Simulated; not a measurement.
**Run report: BSiH6Cl, molecular dynamics (part 1 of 3)**

System: BSiH6Cl.
Method: RKS LDA/def2-SVP.

It belongs to a series of runs on one base structure; here: dynamics from the highest image of the converged band. Figures and captions count atoms from 1; the log counts them from 0 in places.

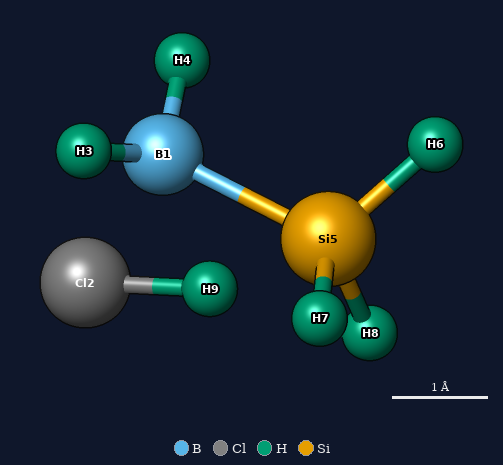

Figure 1. The input geometry (ball-and-stick view, seen at a tilt; atoms are numbered from 1 in the order of the input). Bond lengths as drawn: B–H 1.22 Å, B–Si 2.04 Å, Cl–H 1.41 Å and H–Si 1.51 to 1.53 Å.

**Input file**
```yaml
crystal:
  periodic: [false, false, false]
  atoms:
    - { symbol: B, position_ang: [-0.049778, -0.322345, 0.140147] }
    - { symbol: Cl, position_ang: [-0.096094, 0.61945, 2.025046] }
    - { symbol: H, position_ang: [0.9118, 0.177911, -0.413051] }
    - { symbol: H, position_ang: [-1.170557, -0.109176, -0.284985] }
    - { symbol: Si, position_ang: [0.233912, -2.298264, 0.581166] }
    - { symbol: H, position_ang: [-0.631617, -3.187447, -0.271192] }
    - { symbol: H, position_ang: [1.664707, -2.765486, 0.561743] }
    - { symbol: H, position_ang: [-0.22684, -2.547108, 2.021598] }
    - { symbol: H, position_ang: [-0.141331, -0.775833, 1.81123] }
basis:
  gaussian: { orbitals: def2-SVP }
hamiltonian:
  xc: lda
md:
  timestep: 0.5
  n_steps: 200
  ensemble: nve
  temperature: 100.0
  initial_velocities: maxwell_boltzmann
  seed: 9300
```

Hardware: 1 thread of Intel Xeon (Sapphire Rapids), 32 GiB of memory available, shared host.

Command:
```bash
dft run input.yaml --threads 1 --pin off --max-ram 2048MiB --backend cpu --events-out ev --progress --plain --runs-dir out
```

**What the program printed**
```
Engine: dft, x86_64-unknown-linux-gnu
Functional definition: SPW92
  exchange = slater_x
  correlation = pw_c
893 factors; their error is unknown
mean field evaluation 1: about -21079.8580 eV, gradient 3.5e1 eV
mean field evaluation 2: about -21073.1012 eV, gradient 5.5e1 eV
mean field evaluation 4: about -21084.2564 eV, gradient 2.8e0 eV
mean field evaluation 8: about -21084.2839 eV, gradient 3.4e-2 eV
mean field evaluation 16: about -21084.2307 eV, gradient 2.1e-5 eV
mean field -21084.23067586 eV, -774.8311859331 hartree, gradient 2.1e-5 eV, S^2 0.000000; 0 other end points of the search recorded, 0 dependent functions left out
the calculation of the forces begins
reference -21084.23070719 eV, -774.8311870843 hartree; 21, 21 occupied and 59, 59 virtual orbitals, 893 factors
md step     0: t =     0.00 fs  T =   100.0 K  F+E_penalty+E_count = -21084.23067586 eV  E_kin = 0.090482 eV  conserved = -21084.14019386 eV  (25 SCF iters)
these checks for a lower state are left out or cut short: starts, cluster_reference, orbital_swaps, neighbouring_geometries, increment
893 factors; their error is unknown
mean field -21084.22828667 eV, -774.8310981320 hartree, gradient 1.5e-5 eV, S^2 0.000000; 0 other end points of the search recorded, 0 dependent functions left out
the calculation of the forces begins
reference -21084.22831798 eV, -774.8310992825 hartree; 21, 21 occupied and 59, 59 virtual orbitals, 893 factors
md step     1: t =     0.50 fs  T =    97.4 K  F+E_penalty+E_count = -21084.22828667 eV  E_kin = 0.088138 eV  conserved = -21084.14014820 eV  (29 SCF iters)
[... from here on the SCF iterations and repeated set-up lines of each step are left out, up to the last step ...]
md step     2: t =     1.00 fs  T =    89.9 K  F+E_penalty+E_count = -21084.22139971 eV  E_kin = 0.081341 eV  conserved = -21084.14005876 eV  (29 SCF iters)
md step     3: t =     1.50 fs  T =    78.9 K  F+E_penalty+E_count = -21084.21136344 eV  E_kin = 0.071418 eV  conserved = -21084.13994570 eV  (29 SCF iters)
md step     4: t =     2.00 fs  T =    66.4 K  F+E_penalty+E_count = -21084.19991747 eV  E_kin = 0.060087 eV  conserved = -21084.13983031 eV  (28 SCF iters)
md step     5: t =     2.50 fs  T =    54.3 K  F+E_penalty+E_count = -21084.18886434 eV  E_kin = 0.049135 eV  conserved = -21084.13972961 eV  (28 SCF iters)
md step     6: t =     3.00 fs  T =    44.4 K  F+E_penalty+E_count = -21084.17978731 eV  E_kin = 0.040130 eV  conserved = -21084.13965697 eV  (28 SCF iters)
md step     7: t =     3.50 fs  T =    37.8 K  F+E_penalty+E_count = -21084.17383438 eV  E_kin = 0.034214 eV  conserved = -21084.13962052 eV  (28 SCF iters)
md step     8: t =     4.00 fs  T =    35.3 K  F+E_penalty+E_count = -21084.17158354 eV  E_kin = 0.031960 eV  conserved = -21084.13962329 eV  (22 SCF iters)
md step     9: t =     4.50 fs  T =    36.8 K  F+E_penalty+E_count = -21084.17299066 eV  E_kin = 0.033327 eV  conserved = -21084.13966358 eV  (21 SCF iters)
md step    10: t =     5.00 fs  T =    41.6 K  F+E_penalty+E_count = -21084.17741822 eV  E_kin = 0.037683 eV  conserved = -21084.13973486 eV  (22 SCF iters)
md step    11: t =     5.50 fs  T =    48.5 K  F+E_penalty+E_count = -21084.18374399 eV  E_kin = 0.043918 eV  conserved = -21084.13982569 eV  (28 SCF iters)
md step    12: t =     6.00 fs  T =    56.0 K  F+E_penalty+E_count = -21084.19054606 eV  E_kin = 0.050625 eV  conserved = -21084.13992085 eV  (29 SCF iters)
md step    13: t =     6.50 fs  T =    62.3 K  F+E_penalty+E_count = -21084.19635068 eV  E_kin = 0.056349 eV  conserved = -21084.14000215 eV  (29 SCF iters)
md step    14: t =     7.00 fs  T =    66.2 K  F+E_penalty+E_count = -21084.19991836 eV  E_kin = 0.059866 eV  conserved = -21084.14005206 eV  (28 SCF iters)
md step    15: t =     7.50 fs  T =    66.8 K  F+E_penalty+E_count = -21084.20051805 eV  E_kin = 0.060460 eV  conserved = -21084.14005770 eV  (28 SCF iters)
md step    16: t =     8.00 fs  T =    64.2 K  F+E_penalty+E_count = -21084.19812234 eV  E_kin = 0.058107 eV  conserved = -21084.14001570 eV  (28 SCF iters)
md step    17: t =     8.50 fs  T =    59.1 K  F+E_penalty+E_count = -21084.19345011 eV  E_kin = 0.053513 eV  conserved = -21084.13993693 eV  (28 SCF iters)
md step    18: t =     9.00 fs  T =    53.0 K  F+E_penalty+E_count = -21084.18779981 eV  E_kin = 0.047958 eV  conserved = -21084.13984221 eV  (26 SCF iters)
md step    19: t =     9.50 fs  T =    47.5 K  F+E_penalty+E_count = -21084.18269838 eV  E_kin = 0.042937 eV  conserved = -21084.13976177 eV  (27 SCF iters)
md step    20: t =    10.00 fs  T =    43.9 K  F+E_penalty+E_count = -21084.17944160 eV  E_kin = 0.039720 eV  conserved = -21084.13972171 eV  (27 SCF iters)
md step    21: t =    10.50 fs  T =    43.1 K  F+E_penalty+E_count = -21084.17869591 eV  E_kin = 0.038962 eV  conserved = -21084.13973378 eV  (27 SCF iters)
md step    22: t =    11.00 fs  T =    44.8 K  F+E_penalty+E_count = -21084.18031568 eV  E_kin = 0.040525 eV  conserved = -21084.13979072 eV  (27 SCF iters)
md step    23: t =    11.50 fs  T =    48.2 K  F+E_penalty+E_count = -21084.18345020 eV  E_kin = 0.043580 eV  conserved = -21084.13986985 eV  (28 SCF iters)
md step    24: t =    12.00 fs  T =    51.9 K  F+E_penalty+E_count = -21084.18688891 eV  E_kin = 0.046947 eV  conserved = -21084.13994226 eV  (27 SCF iters)
md step    25: t =    12.50 fs  T =    54.7 K  F+E_penalty+E_count = -21084.18949720 eV  E_kin = 0.049512 eV  conserved = -21084.13998563 eV  (27 SCF iters)
md step    26: t =    13.00 fs  T =    55.9 K  F+E_penalty+E_count = -21084.19056684 eV  E_kin = 0.050576 eV  conserved = -21084.13999047 eV  (28 SCF iters)
md step    27: t =    13.50 fs  T =    55.3 K  F+E_penalty+E_count = -21084.18997344 eV  E_kin = 0.050012 eV  conserved = -21084.13996096 eV  (28 SCF iters)
md step    28: t =    14.00 fs  T =    53.3 K  F+E_penalty+E_count = -21084.18812580 eV  E_kin = 0.048215 eV  conserved = -21084.13991033 eV  (28 SCF iters)
md step    29: t =    14.50 fs  T =    50.7 K  F+E_penalty+E_count = -21084.18577324 eV  E_kin = 0.045919 eV  conserved = -21084.13985404 eV  (28 SCF iters)
md step    30: t =    15.00 fs  T =    48.6 K  F+E_penalty+E_count = -21084.18376856 eV  E_kin = 0.043964 eV  conserved = -21084.13980455 eV  (28 SCF iters)
md step    31: t =    15.50 fs  T =    47.6 K  F+E_penalty+E_count = -21084.18286845 eV  E_kin = 0.043098 eV  conserved = -21084.13977055 eV  (28 SCF iters)
md step    32: t =    16.00 fs  T =    48.5 K  F+E_penalty+E_count = -21084.18360210 eV  E_kin = 0.043848 eV  conserved = -21084.13975365 eV  (28 SCF iters)
md step    33: t =    16.50 fs  T =    51.4 K  F+E_penalty+E_count = -21084.18621887 eV  E_kin = 0.046463 eV  conserved = -21084.13975539 eV  (27 SCF iters)
md step    34: t =    17.00 fs  T =    56.3 K  F+E_penalty+E_count = -21084.19067173 eV  E_kin = 0.050897 eV  conserved = -21084.13977438 eV  (28 SCF iters)
md step    35: t =    17.50 fs  T =    62.8 K  F+E_penalty+E_count = -21084.19662992 eV  E_kin = 0.056820 eV  conserved = -21084.13980947 eV  (27 SCF iters)
md step    36: t =    18.00 fs  T =    70.3 K  F+E_penalty+E_count = -21084.20350152 eV  E_kin = 0.063643 eV  conserved = -21084.13985826 eV  (27 SCF iters)
md step    37: t =    18.50 fs  T =    78.0 K  F+E_penalty+E_count = -21084.21047861 eV  E_kin = 0.070563 eV  conserved = -21084.13991608 eV  (26 SCF iters)
md step    38: t =    19.00 fs  T =    84.7 K  F+E_penalty+E_count = -21084.21662091 eV  E_kin = 0.076646 eV  conserved = -21084.13997506 eV  (27 SCF iters)
md step    39: t =    19.50 fs  T =    89.5 K  F+E_penalty+E_count = -21084.22099139 eV  E_kin = 0.080968 eV  conserved = -21084.14002325 eV  (27 SCF iters)
md step    40: t =    20.00 fs  T =    91.5 K  F+E_penalty+E_count = -21084.22284530 eV  E_kin = 0.082798 eV  conserved = -21084.14004700 eV  (27 SCF iters)
md step    41: t =    20.50 fs  T =    90.4 K  F+E_penalty+E_count = -21084.22184394 eV  E_kin = 0.081810 eV  conserved = -21084.14003383 eV  (27 SCF iters)
md step    42: t =    21.00 fs  T =    86.5 K  F+E_penalty+E_count = -21084.21824161 eV  E_kin = 0.078264 eV  conserved = -21084.13997791 eV  (27 SCF iters)
md step    43: t =    21.50 fs  T =    80.8 K  F+E_penalty+E_count = -21084.21296976 eV  E_kin = 0.073086 eV  conserved = -21084.13988330 eV  (27 SCF iters)
md step    44: t =    22.00 fs  T =    74.9 K  F+E_penalty+E_count = -21084.20755561 eV  E_kin = 0.067788 eV  conserved = -21084.13976779 eV  (27 SCF iters)
md step    45: t =    22.50 fs  T =    70.9 K  F+E_penalty+E_count = -21084.20384145 eV  E_kin = 0.064183 eV  conserved = -21084.13965853 eV  (27 SCF iters)
md step    46: t =    23.00 fs  T =    70.7 K  F+E_penalty+E_count = -21084.20355635 eV  E_kin = 0.063971 eV  conserved = -21084.13958521 eV  (27 SCF iters)
md step    47: t =    23.50 fs  T =    75.5 K  F+E_penalty+E_count = -21084.20785694 eV  E_kin = 0.068287 eV  conserved = -21084.13956967 eV  (27 SCF iters)
md step    48: t =    24.00 fs  T =    85.5 K  F+E_penalty+E_count = -21084.21699513 eV  E_kin = 0.077377 eV  conserved = -21084.13961799 eV  (27 SCF iters)
md step    49: t =    24.50 fs  T =   100.0 K  F+E_penalty+E_count = -21084.23023139 eV  E_kin = 0.090515 eV  conserved = -21084.13971630 eV  (27 SCF iters)
md step    50: t =    25.00 fs  T =   117.4 K  F+E_penalty+E_count = -21084.24603049 eV  E_kin = 0.106191 eV  conserved = -21084.13983965 eV  (27 SCF iters)
md step    51: t =    25.50 fs  T =   135.4 K  F+E_penalty+E_count = -21084.26245169 eV  E_kin = 0.122493 eV  conserved = -21084.13995911 eV  (27 SCF iters)
md step    52: t =    26.00 fs  T =   152.0 K  F+E_penalty+E_count = -21084.27760443 eV  E_kin = 0.137554 eV  conserved = -21084.14005028 eV  (26 SCF iters)
md step    53: t =    26.50 fs  T =   165.7 K  F+E_penalty+E_count = -21084.29003650 eV  E_kin = 0.149938 eV  conserved = -21084.14009831 eV  (27 SCF iters)
md step    54: t =    27.00 fs  T =   175.6 K  F+E_penalty+E_count = -21084.29897560 eV  E_kin = 0.158877 eV  conserved = -21084.14009881 eV  (27 SCF iters)
md step    55: t =    27.50 fs  T =   181.6 K  F+E_penalty+E_count = -21084.30440789 eV  E_kin = 0.164352 eV  conserved = -21084.14005550 eV  (27 SCF iters)
md step    56: t =    28.00 fs  T =   184.6 K  F+E_penalty+E_count = -21084.30702129 eV  E_kin = 0.167043 eV  conserved = -21084.13997794 eV  (27 SCF iters)
md step    57: t =    28.50 fs  T =   185.9 K  F+E_penalty+E_count = -21084.30805178 eV  E_kin = 0.168172 eV  conserved = -21084.13987977 eV  (26 SCF iters)
md step    58: t =    29.00 fs  T =   187.1 K  F+E_penalty+E_count = -21084.30906316 eV  E_kin = 0.169286 eV  conserved = -21084.13977726 eV  (27 SCF iters)
md step    59: t =    29.50 fs  T =   190.1 K  F+E_penalty+E_count = -21084.31167972 eV  E_kin = 0.171990 eV  conserved = -21084.13968940 eV  (27 SCF iters)
md step    60: t =    30.00 fs  T =   196.3 K  F+E_penalty+E_count = -21084.31728521 eV  E_kin = 0.177650 eV  conserved = -21084.13963556 eV  (26 SCF iters)
md step    61: t =    30.50 fs  T =   206.8 K  F+E_penalty+E_count = -21084.32672182 eV  E_kin = 0.187090 eV  conserved = -21084.13963165 eV  (26 SCF iters)
md step    62: t =    31.00 fs  T =   221.4 K  F+E_penalty+E_count = -21084.34004729 eV  E_kin = 0.200362 eV  conserved = -21084.13968575 eV  (26 SCF iters)
md step    63: t =    31.50 fs  T =   239.4 K  F+E_penalty+E_count = -21084.35642160 eV  E_kin = 0.216628 eV  conserved = -21084.13979327 eV  (26 SCF iters)
md step    64: t =    32.00 fs  T =   258.9 K  F+E_penalty+E_count = -21084.37418622 eV  E_kin = 0.234249 eV  conserved = -21084.13993748 eV  (27 SCF iters)
md step    65: t =    32.50 fs  T =   277.5 K  F+E_penalty+E_count = -21084.39114203 eV  E_kin = 0.251052 eV  conserved = -21084.14008957 eV  (27 SCF iters)
md step    66: t =    33.00 fs  T =   292.6 K  F+E_penalty+E_count = -21084.40498827 eV  E_kin = 0.264769 eV  conserved = -21084.14021880 eV  (27 SCF iters)
md step    67: t =    33.50 fs  T =   302.3 K  F+E_penalty+E_count = -21084.41381043 eV  E_kin = 0.273514 eV  conserved = -21084.14029647 eV  (27 SCF iters)
md step    68: t =    34.00 fs  T =   305.3 K  F+E_penalty+E_count = -21084.41651302 eV  E_kin = 0.276208 eV  conserved = -21084.14030528 eV  (27 SCF iters)
md step    69: t =    34.50 fs  T =   301.5 K  F+E_penalty+E_count = -21084.41308122 eV  E_kin = 0.272838 eV  conserved = -21084.14024316 eV  (27 SCF iters)
md step    70: t =    35.00 fs  T =   292.3 K  F+E_penalty+E_count = -21084.40460371 eV  E_kin = 0.264479 eV  conserved = -21084.14012485 eV  (27 SCF iters)
md step    71: t =    35.50 fs  T =   279.7 K  F+E_penalty+E_count = -21084.39303501 eV  E_kin = 0.253056 eV  conserved = -21084.13997905 eV  (27 SCF iters)
md step    72: t =    36.00 fs  T =   266.2 K  F+E_penalty+E_count = -21084.38074386 eV  E_kin = 0.240903 eV  conserved = -21084.13984121 eV  (27 SCF iters)
md step    73: t =    36.50 fs  T =   254.4 K  F+E_penalty+E_count = -21084.36996057 eV  E_kin = 0.230217 eV  conserved = -21084.13974338 eV  (27 SCF iters)
md step    74: t =    37.00 fs  T =   246.0 K  F+E_penalty+E_count = -21084.36227848 eV  E_kin = 0.222574 eV  conserved = -21084.13970474 eV  (27 SCF iters)
md step    75: t =    37.50 fs  T =   241.6 K  F+E_penalty+E_count = -21084.35835168 eV  E_kin = 0.218625 eV  conserved = -21084.13972713 eV  (27 SCF iters)
md step    76: t =    38.00 fs  T =   241.0 K  F+E_penalty+E_count = -21084.35786179 eV  E_kin = 0.218065 eV  conserved = -21084.13979700 eV  (27 SCF iters)
md step    77: t =    38.50 fs  T =   243.0 K  F+E_penalty+E_count = -21084.35972772 eV  E_kin = 0.219837 eV  conserved = -21084.13989112 eV  (26 SCF iters)
md step    78: t =    39.00 fs  T =   245.9 K  F+E_penalty+E_count = -21084.36245904 eV  E_kin = 0.222474 eV  conserved = -21084.13998528 eV  (27 SCF iters)
md step    79: t =    39.50 fs  T =   248.1 K  F+E_penalty+E_count = -21084.36452596 eV  E_kin = 0.224462 eV  conserved = -21084.14006362 eV  (27 SCF iters)
md step    80: t =    40.00 fs  T =   248.1 K  F+E_penalty+E_count = -21084.36463634 eV  E_kin = 0.224519 eV  conserved = -21084.14011699 eV  (27 SCF iters)
md step    81: t =    40.50 fs  T =   245.1 K  F+E_penalty+E_count = -21084.36189138 eV  E_kin = 0.221747 eV  conserved = -21084.14014388 eV  (27 SCF iters)
md step    82: t =    41.00 fs  T =   238.4 K  F+E_penalty+E_count = -21084.35582697 eV  E_kin = 0.215681 eV  conserved = -21084.14014604 eV  (27 SCF iters)
md step    83: t =    41.50 fs  T =   228.0 K  F+E_penalty+E_count = -21084.34639893 eV  E_kin = 0.206274 eV  conserved = -21084.14012523 eV  (27 SCF iters)
md step    84: t =    42.00 fs  T =   214.3 K  F+E_penalty+E_count = -21084.33396754 eV  E_kin = 0.193888 eV  conserved = -21084.14007937 eV  (27 SCF iters)
md step    85: t =    42.50 fs  T =   198.2 K  F+E_penalty+E_count = -21084.31932009 eV  E_kin = 0.179315 eV  conserved = -21084.14000504 eV  (27 SCF iters)
md step    86: t =    43.00 fs  T =   181.0 K  F+E_penalty+E_count = -21084.30370743 eV  E_kin = 0.163805 eV  conserved = -21084.13990199 eV  (27 SCF iters)
md step    87: t =    43.50 fs  T =   164.7 K  F+E_penalty+E_count = -21084.28882096 eV  E_kin = 0.149040 eV  conserved = -21084.13978080 eV  (27 SCF iters)
md step    88: t =    44.00 fs  T =   151.3 K  F+E_penalty+E_count = -21084.27660333 eV  E_kin = 0.136936 eV  conserved = -21084.13966758 eV  (27 SCF iters)
md step    89: t =    44.50 fs  T =   142.8 K  F+E_penalty+E_count = -21084.26883151 eV  E_kin = 0.129231 eV  conserved = -21084.13960022 eV  (27 SCF iters)
md step    90: t =    45.00 fs  T =   140.3 K  F+E_penalty+E_count = -21084.26653696 eV  E_kin = 0.126923 eV  conserved = -21084.13961389 eV  (27 SCF iters)
md step    91: t =    45.50 fs  T =   143.4 K  F+E_penalty+E_count = -21084.26948298 eV  E_kin = 0.129761 eV  conserved = -21084.13972160 eV  (27 SCF iters)
md step    92: t =    46.00 fs  T =   150.4 K  F+E_penalty+E_count = -21084.27598607 eV  E_kin = 0.136085 eV  conserved = -21084.13990152 eV  (27 SCF iters)
md step    93: t =    46.50 fs  T =   158.2 K  F+E_penalty+E_count = -21084.28326083 eV  E_kin = 0.143159 eV  conserved = -21084.14010139 eV  (27 SCF iters)
md step    94: t =    47.00 fs  T =   163.5 K  F+E_penalty+E_count = -21084.28821954 eV  E_kin = 0.147961 eV  conserved = -21084.14025824 eV  (27 SCF iters)
md step    95: t =    47.50 fs  T =   163.7 K  F+E_penalty+E_count = -21084.28843013 eV  E_kin = 0.148106 eV  conserved = -21084.14032406 eV  (27 SCF iters)
md step    96: t =    48.00 fs  T =   157.6 K  F+E_penalty+E_count = -21084.28286078 eV  E_kin = 0.142580 eV  conserved = -21084.14028046 eV  (27 SCF iters)
md step    97: t =    48.50 fs  T =   145.9 K  F+E_penalty+E_count = -21084.27216427 eV  E_kin = 0.132020 eV  conserved = -21084.14014419 eV  (26 SCF iters)
md step    98: t =    49.00 fs  T =   130.9 K  F+E_penalty+E_count = -21084.25843850 eV  E_kin = 0.118483 eV  conserved = -21084.13995593 eV  (28 SCF iters)
md step    99: t =    49.50 fs  T =   115.9 K  F+E_penalty+E_count = -21084.24459977 eV  E_kin = 0.104833 eV  conserved = -21084.13976665 eV  (28 SCF iters)
md step   100: t =    50.00 fs  T =   103.9 K  F+E_penalty+E_count = -21084.23359268 eV  E_kin = 0.093970 eV  conserved = -21084.13962259 eV  (28 SCF iters)
md step   101: t =    50.50 fs  T =    97.4 K  F+E_penalty+E_count = -21084.22767458 eV  E_kin = 0.088122 eV  conserved = -21084.13955231 eV  (28 SCF iters)
md step   102: t =    51.00 fs  T =    97.7 K  F+E_penalty+E_count = -21084.22795542 eV  E_kin = 0.088392 eV  conserved = -21084.13956378 eV  (28 SCF iters)
md step   103: t =    51.50 fs  T =   104.6 K  F+E_penalty+E_count = -21084.23425954 eV  E_kin = 0.094613 eV  conserved = -21084.13964640 eV  (27 SCF iters)
md step   104: t =    52.00 fs  T =   116.6 K  F+E_penalty+E_count = -21084.24528038 eV  E_kin = 0.105503 eV  conserved = -21084.13977749 eV  (27 SCF iters)
md step   105: t =    52.50 fs  T =   131.5 K  F+E_penalty+E_count = -21084.25893137 eV  E_kin = 0.119002 eV  conserved = -21084.13992969 eV  (27 SCF iters)
md step   106: t =    53.00 fs  T =   146.7 K  F+E_penalty+E_count = -21084.27278115 eV  E_kin = 0.132705 eV  conserved = -21084.14007665 eV  (26 SCF iters)
```

Timing: the LDA/def2-SVP dynamics run behind this (9 atoms in its input) took 2.8 min of wall time on one thread of Intel Xeon Platinum 8488C (Sapphire Rapids). The machine was shared with other jobs. The program was a development build.
